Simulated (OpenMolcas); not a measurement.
**Mo⁵⁺ with 6 ligands (hydrogen cyanide (N-bound)): CASSCF and CASPT2 levels and susceptibility**

Aim: the ligand-field states of Mo⁵⁺ in this surrounding, its lowest levels with spin-orbit coupling and its magnetic susceptibility.

Program: OpenMolcas 26.06. Level of theory: state-averaged CASSCF and CASPT2, spin-orbit coupling by RASSI with atomic mean-field integrals. These are calculated values, not measurements, unless marked.

### Step 1. Starting point

```
Species                           : Mo⁵⁺ (molybdenum, Z = 42, 37 electrons)
Basis                             : ANO-RCC-VTZP [7s6p4d2f1g], 266 functions with the ligands
Scalar Hamiltonian                : DKH2, point nucleus
Inactive shells                   : 1s 2s 2p 3s 3p 3d 4s 4p of the metal, and all ligand shells
Active space                      : 1 electron in 5 orbitals (4d)
Some configurations of this space : 4d
Orbitals                          : optimised for each spin and parity, averaged over all roots
```

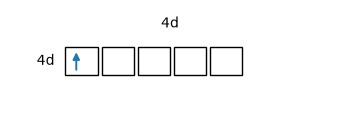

Occupation of the outer shells (arrows by Hund's rule).

Mo⁵⁺ is taken with 6 ligands (hydrogen cyanide (N-bound)) in trigonal antiprism coordination (D3d) at 1.99 Å, a polar angle of 61.9° against the regular 54.74°. Ligand basis ANO-RCC-VDZP. The distances are assumed, not relaxed.

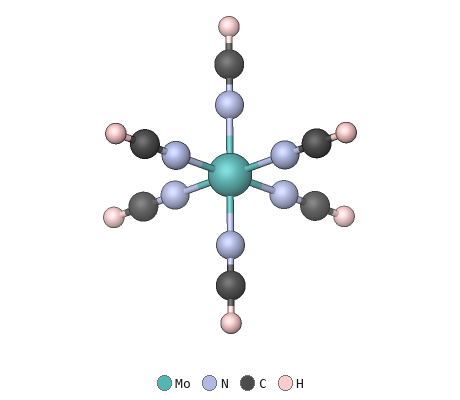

The cluster treated with basis functions (molybdenum teal, nitrogen light blue, carbon dark grey, hydrogen pink).

```xyz
19

Mo    0.0000    0.0000    0.0000
N     0.0000    1.7546    0.9388
C     0.0000    2.7686    1.4813
H     0.0000    3.7121    1.9861
N    -1.5196   -0.8773    0.9388
C    -2.3977   -1.3843    1.4813
H    -3.2147   -1.8560    1.9861
N     1.5196   -0.8773    0.9388
C     2.3977   -1.3843    1.4813
H     3.2147   -1.8560    1.9861
N     0.0000   -1.7546   -0.9388
C     0.0000   -2.7686   -1.4813
H     0.0000   -3.7121   -1.9861
N     1.5196    0.8773   -0.9388
C     2.3977    1.3843   -1.4813
H     3.2147    1.8560   -1.9861
N    -1.5196    0.8773   -0.9388
C    -2.3977    1.3843   -1.4813
H    -3.2147    1.8560   -1.9861
```

The work runs as a chain of OpenMolcas steps in one folder; each step below is one input file. Labels, J, g values, rates, χT and fits are worked out afterwards by a script from the matrices that RASSI stores.

### Step 2. GATEWAY and SEWARD: basis and integrals

File a.inp:

```
&GATEWAY
Coord
19

Mo 0.0 0.0 0.0
N 0.000000 1.754634 0.938807
C 0.000000 2.768619 1.481334
H 0.000000 3.712065 1.986119
N -1.519558 -0.877317 0.938807
C -2.397695 -1.384309 1.481334
H -3.214743 -1.856032 1.986119
N 1.519558 -0.877317 0.938807
C 2.397695 -1.384309 1.481334
H 3.214743 -1.856032 1.986119
N 0.000000 -1.754634 -0.938807
C 0.000000 -2.768619 -1.481334
H 0.000000 -3.712065 -1.986119
N 1.519558 0.877317 -0.938807
C 2.397695 1.384309 -1.481334
H 3.214743 1.856032 -1.986119
N -1.519558 0.877317 -0.938807
C -2.397695 1.384309 -1.481334
H -3.214743 1.856032 -1.986119
Basis=Mo.ANO-RCC-VTZP,C.ANO-RCC-VDZP,H.ANO-RCC-VDZP,N.ANO-RCC-VDZP
Group=XYZ
NoMove
AngMom=0.0 0.0 0.0
AMFI
RICD
&SEWARD
```

Run with:

```sh
$ OMP_NUM_THREADS=1 MOLCAS_MEM=2457 MOLCAS_PROJECT=a pymolcas a.inp > a.log
```

The log of the run:

```text
Basis set label: MO.ANO-RCC...7S6P4D2F1G.

      Electronic valence basis set:
      ------------------
      Associated Effective Charge  42.000000 au
      Associated Actual Charge     42.000000 au
      Nuclear Model: Point charge

      Shell  nPrim  nBasis  Cartesian Spherical Contaminant
         s      21       7        X
         p      18       6        X
         d      13       4                 X
         f       6       2                 X
         g       4       1                 X
                  Relativistic Douglas-Kroll-Hess integrals:
                    - DKH order of Hamiltonian: 2
                    - DKH order of Properties : 0
                  Atomic mean-field integrals
```

### Step 3. Reference wave functions, doublets of even parity, 5 roots

File a.inp:

```
&RASSCF
FileOrb=start.orb
Symmetry=1
Spin=2
nActEl=1 0 0
Inactive=30 30
Ras2=5 0
CIRoot=5 5 1
SDav=5
CIMx=300
Iter=150 100
PrWF=0.3
OrbListing=Nothing
MaxOrb=0
LevShft=1.0
>>> COPY $Project.JobIph JOB001
```

start.orb holds start orbitals that the driver prepared beforehand, or those of the step before.

The log of the run (excerpt; [...] marks lines left out):

```text
[...]
      Number of active orbitals                  5
[...]
      Spin quantum number                      0.5
[...]
      Active orbitals                            5   0
[...]
      Number of CSFs                             5
      Number of root(s) required                 5
[...]
      Convergence after 21 iterations
[...]
      Natural orbitals and occupation numbers for root  1
      sym 1:  -0.000000  -0.000000   1.000000   0.000000  -0.000000
      Natural orbitals and occupation numbers for root  2
      sym 1:   0.000000   1.000000   0.000000   0.000000  -0.000000
      Natural orbitals and occupation numbers for root  3
      sym 1:   1.000000   0.000000  -0.000000   0.000000   0.000000
::    RASSCF root number  1 Total energy:  -4600.86050884
::    RASSCF root number  2 Total energy:  -4600.85414300
::    RASSCF root number  3 Total energy:  -4600.85414298
::    RASSCF root number  4 Total energy:  -4600.65664793
::    RASSCF root number  5 Total energy:  -4600.65664782
```

### Step 4. RASSI: spin-orbit coupling between the states

File a.inp:

```
&RASSI
NrOfJobIphs=1 5
1 2 3 4 5
IphNames
JOB001
EJob
SpinOrbit
DIPRint=1.0
SOCoupling=1000.0
Subsets=2
Property=9
'ANGMOM' 1 'ANGMOM' 2 'ANGMOM' 3 'MLTPL  1' 1 'MLTPL  1' 2 'MLTPL  1' 3
'AMFI' 1 'AMFI' 2 'AMFI' 3
SOProperty=3
'ANGMOM' 1 'ANGMOM' 2 'ANGMOM' 3
```

Run with:

```sh
$ OMP_NUM_THREADS=1 MOLCAS_MEM=2457 MOLCAS_PROJECT=a pymolcas a.inp > a.log
```

The log of the run (excerpt; [...] marks lines left out):

```text
SPIN-FREE ENERGIES:
  (Shifted by EMIN (a.u.) =      -4600.8605088413)
 SF State       Relative EMIN(au)   Rel lowest level(eV)    D:o, cm**(-1)
     1             0.0000000000        0.0000000000              0.0000
     2             0.0063658457        0.1732234856           1397.1416
     3             0.0063658633        0.1732239653           1397.1455
     4             0.2038609136        5.5473380616          44742.2989
     5             0.2038610202        5.5473409603          44742.3223
     Dipole printing threshold changed to   1.00000000E+00
Eigenvalues of complex Hamiltonian:
   -----------------------------------
  (Shifted by EMIN (a.u.) =      -4600.8605088413)
 SO State       Relative EMIN(au)   Rel lowest level(eV)    D:o, cm**(-1)
     1            -0.0009547798        0.0000000000              0.0000
     2            -0.0009547798        0.0000000000              0.0000
     3             0.0053093573        0.1704558558           1374.8192
     4             0.0053093573        0.1704558558           1374.8192
     5             0.0082030467        0.2491971535           2009.9106
     6             0.0082030467        0.2491971535           2009.9106
     7             0.2031971595        5.5552572739          44806.1716
     8             0.2031971595        5.5552572739          44806.1716
     9             0.2046988591        5.5961206021          45135.7566
    10             0.2046988591        5.5961206021          45135.7566
Weights of the five most important spin-orbit-free states for each spin-orbit state.
[...]
```

These steps: 65 s of run time, 1 thread of Arm Neoverse V2, shared host.

Spin-free states, with their symmetry labels:

| state | degeneracy | E (cm-1) |
| --- | --- | --- |
| 2A1 | 1 | 0 |
| 2E | 2 | 1397 |
| 2E | 2 | 44742 |

With spin-orbit coupling:

```csv
E (cm-1),Degeneracy,Label,2S+1,g
0.0,2,E1/2,2,0.89 0.89 1.51
1375,2,E3/2,2,0.00 0.00 0.81
2010,2,E1/2,2,1.08 1.08 2.61
44806,2,E3/2,2,0.00 0.00 1.53
45136,2,E1/2,2,0.03 0.03 2.57
```

Principal g values are given for doublets only; a zero marks a field direction without first-order Zeeman splitting.

Powder χT (cm³ K/mol): 0.12 at 2 K, 0.12 at 5 K, 0.12 at 10 K, 0.13 at 20 K, 0.13 at 50 K, 0.14 at 100 K, 0.15 at 150 K, 0.17 at 200 K, 0.18 at 250 K, 0.19 at 300 K.

The orbitals of the open shell are 72 to 82 % metal; the Mulliken charge of the metal is +2.28 e.

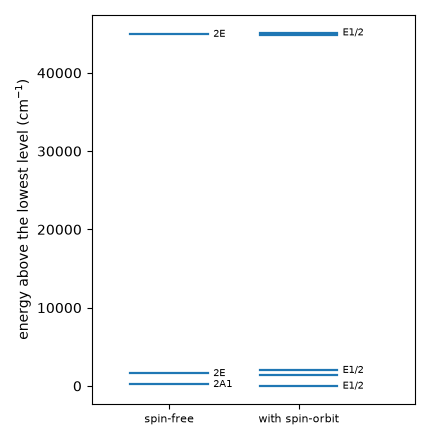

The states in the field without (left) and with (right) spin-orbit coupling.

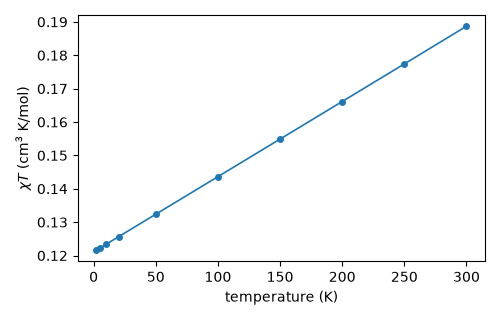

χT against temperature.

### Step 5. CASPT2: IPEA 0.25, imaginary shift 0.1 (closed shells correlated: 4s 4p of the metal, with ligand shells; the Frozen line counts the rest)

File a.inp:

```
>>> COPY JOB001 $Project.JobIph
&CASPT2
Multistate=5 1 2 3 4 5
NoMult
Frozen=14 12
IPEA=0.25
Imaginary=0.1
MaxIter=60
WThr=0.0 0.3 0.05
PrWF=0.5
NoMix
```

The log of the run:

```text
Orbital specifications:
      -----------------------

      Symmetry species                           1   2
                                                ag  au
      Frozen orbitals                           14  12
      Inactive orbitals                         16  18
      Active orbitals                            5   0
      Secondary orbitals                       100 101
      Deleted orbitals                           0   0
      Number of basis functions                135 131
Type of calculation                        SS-CASPT2
      Fock operator                              state-specific
      IPEA shift                                 0.25
      Real shift                                 0.00
      Imaginary shift                            0.10
      The input orbitals will be transformed to quasi-canonical
Reference energy:       -4600.8605088413
      E2 (Non-variational):      -2.2026242108
      Shift correction:          -0.0033799145
      E2 (Variational):          -2.2060041253
      Total energy:           -4603.0665129666
      Residual norm:              0.0000003931
      Reference weight:           0.56656
      Contributions to the CASPT2 correlation energy
      Active & Virtual Only:         -0.0000000033
      One Inactive Excited:          -0.0867695367
      Two Inactive Excited:          -2.1158546709
Reference energy:       -4600.8541429956
      E2 (Non-variational):      -2.2056464762
      Shift correction:          -0.0034211965
      E2 (Variational):          -2.2090676727
      Total energy:           -4603.0632106684
      Residual norm:              0.0000005151
      Reference weight:           0.56556
      Contributions to the CASPT2 correlation energy
      Active & Virtual Only:         -0.0000000064
      One Inactive Excited:          -0.0920461263
      Two Inactive Excited:          -2.1136003435
::    CASPT2 Root  1     Total energy:  -4603.06651297
::    CASPT2 Root  2     Total energy:  -4603.06321067
::    CASPT2 Root  3     Total energy:  -4603.06220581
::    CASPT2 Root  4     Total energy:  -4602.85618947
::    CASPT2 Root  5     Total energy:  -4602.85717203
```

This run took 84 s in all on 1 thread of Arm Neoverse V2, shared host.

SS-CASPT2: lowest energy less the reference's lowest, -2.2060 hartree; reference weights 0.566 to 0.567.

Spin-free states, with their symmetry labels:

```csv
state,degeneracy,E (cm-1)
2A1,1,0
2E,2,835
2E,2,46053
```

With spin-orbit coupling:

```
E (cm-1)  Degeneracy  Label  2S+1               g
       0           2   E1/2     2  0.52 0.52 1.15
     890           2   E3/2     2  0.00 0.00 0.81
    1590           2   E1/2     2  1.45 1.45 2.25
   46190           2   E3/2     2  0.00 0.00 1.52
   46520           2   E1/2     2  0.03 0.03 2.57
```

Powder χT (cm³ K/mol): 0.06 at 2 K, 0.06 at 5 K, 0.06 at 10 K, 0.06 at 20 K, 0.07 at 50 K, 0.09 at 100 K, 0.10 at 150 K, 0.12 at 200 K, 0.13 at 250 K, 0.15 at 300 K.

### Step 6. The methods side by side

A. CASSCF
B. SS-CASPT2, IPEA 0.25, imaginary shift 0.1 (closed shells correlated: 4s 4p of the metal, with ligand shells; the Frozen line counts the rest)

```
method  ground state  first state of that spin (cm-1)  first gap with spin-orbit (cm-1)  χT at 300 K
     A           2A1                          2E 1397                            1374.8         0.19
     B           2A1                           2E 835                             886.7         0.15
```

### Step 7. Results

| quantity | value |
| --- | --- |
| method | SS-CASPT2, IPEA 0.25, imaginary shift 0.1 (closed shells correlated: 4s 4p of the metal, with ligand shells; the Frozen line counts the rest) |
| spin-free ground state | 2A1, 1-fold in its orbital part |
| first state of the same spin within the active space | 2E at 835 cm⁻¹ |
| lowest level | 2-fold E1/2, g = 0.52, 0.52, 1.15 |
| next level | 886.7 cm⁻¹ |
| χT at 300 K | 0.15 cm³ K/mol |
| effective moment at 300 K | 1.08 μB |

Cost by method:

```
                                              method  time of its own steps  time with the reference
                                           A. CASSCF                   65 s                     65 s
B. SS-CASPT2, IPEA 0.25, imaginary shift 0.1, +4s 4p                   84 s                  2.5 min
```

Times are of one thread on a shared host.

In words: The spin-free ground state (2A1) is 1-fold and keeps the highest spin of the shell. χT at 300 K is 0.15, against 0.38 cm³ K/mol for the spin alone, so orbital moment lowers it. CASPT2 does not keep the components of a term degenerate, and the means are used. The bonds are covalent and no ligand orbital is active, so the numbers are rough.
